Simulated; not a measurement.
Consider Ba(110).

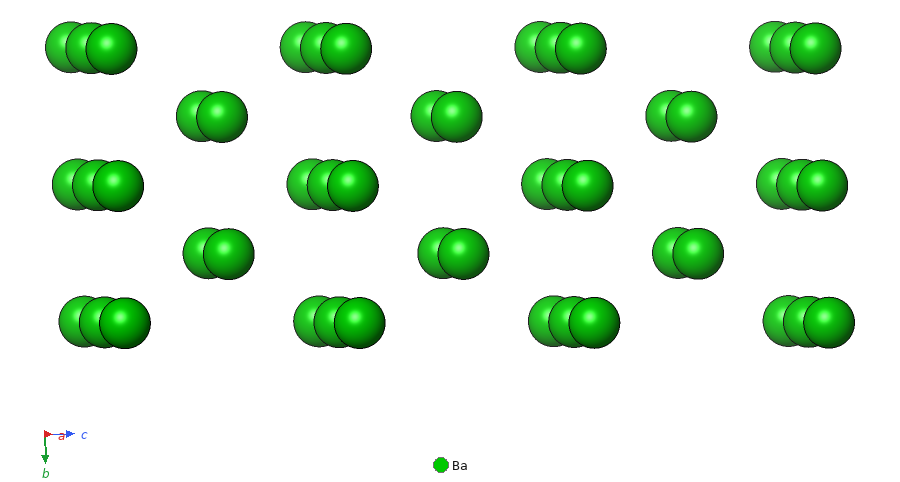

The structure (barium green). 2×2×1 cells are drawn. Some periodic images of atoms are drawn too.

The cell holds 7 atoms: 7 Ba. Its edges and angles: a = 4.347 Å, b = 4.347 Å, c = 39.298 Å, α = 90.0°, β = 90.0°, γ = 70.5°. Vacuum lies along c.

```xyz
7
Lattice="3.5497 -2.5100 0.0000 3.5497 2.5100 0.0000 0.0000 0.0000 39.2981" Properties=species:S:1:pos:R:3
Ba    0.0000    0.0000    9.0000
Ba    3.5497    0.0000   12.5497
Ba    0.0000    0.0000   16.0994
Ba    3.5497    0.0000   19.6490
Ba    0.0000    0.0000   23.1987
Ba    3.5497    0.0000   26.7484
Ba    0.0000    0.0000   30.2981
```

Method: plane-wave DFT, PBE, built-in PAW. Settings: metal Ba, face 110, setting PBE, built-in PAW (420 eV).

Running mean over 3.55 Å of the planar mean; the ramp of the sawtooth is left out.

Question: Predict the electron's electrostatic potential energy less the Fermi level against z.

In the vacuum the potential turns flat, and its height over the Fermi level, 2.43 eV, is the work function of the face beside that plateau.

The electron's electrostatic potential energy less the Fermi level by z:

| z (Å) | electron's electrostatic potential energy less the Fermi level (eV) |
| --- | --- |
| 5.0 | 2.34 |
| 7.5 | -1.46 |
| 10.0 | -2.99 |
| 12.5 | -2.90 |
| 15.0 | -2.93 |
| 17.5 | -2.92 |
| 20.0 | -2.92 |
| 22.5 | -2.92 |
| 25.0 | -2.93 |
| 27.5 | -2.89 |
| 30.0 | -3.12 |
| 32.5 | 0.595 |
| 35.0 | 2.41 |

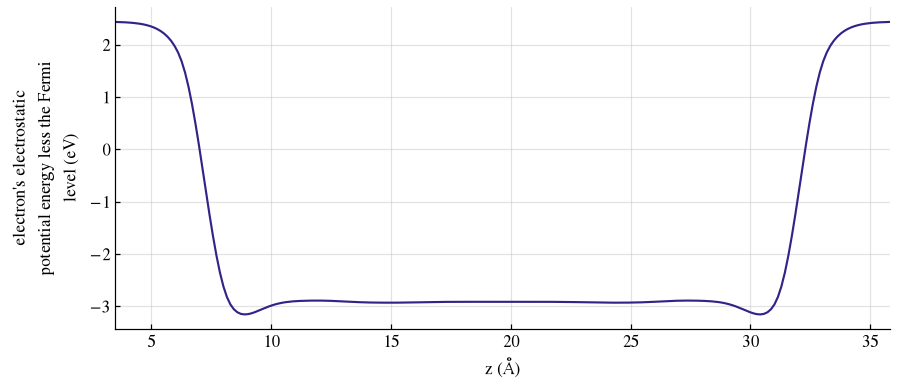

Electron's electrostatic potential energy less the Fermi level, plotted against z.

Wall times in the study that this comes from, which may hold more runs than are used here (Ba, 7 atoms, k-mesh 10×10×1), all on 2 threads of Arm Neoverse N1, shared host:

| run | level | cutoff | wall time |
| --- | --- | --- | --- |
| SCF | PBE | 420 eV | 3.3 min |
| SCF | LDA | 420 eV | 3 min |
| SCF | PBEsol | 420 eV | 3.1 min |
| SCF | RPBE | 420 eV | 3.1 min |
| SCF | r2SCAN | 500 eV | 6.3 min |
| SCF | PBE | 660 eV | 6.1 min |
| SCF | PBE | 770 eV | 7.9 min |
| SCF | LDA | 770 eV | 7.8 min |
| relaxation of atoms | PBE | 420 eV | 5.6 min |
| SCF | PBE, spin-orbit | 420 eV | 31 min |

[Logs are printed without paths, hosts, clocks, repeated set-up lines and the standing remarks that a program may print on its own settings, such as how far it seeks lower states.]

[Hosts, paths, dates, database ids (printed as entryN), source tags and the programs' standing remarks are cut or masked in the printed files.]

[Maps of the electrostatic potential energy from the program leave out the sawtooth potential of an applied field or a dipole correction, so their vacuum need not be flat; planar profiles and work functions include it.]
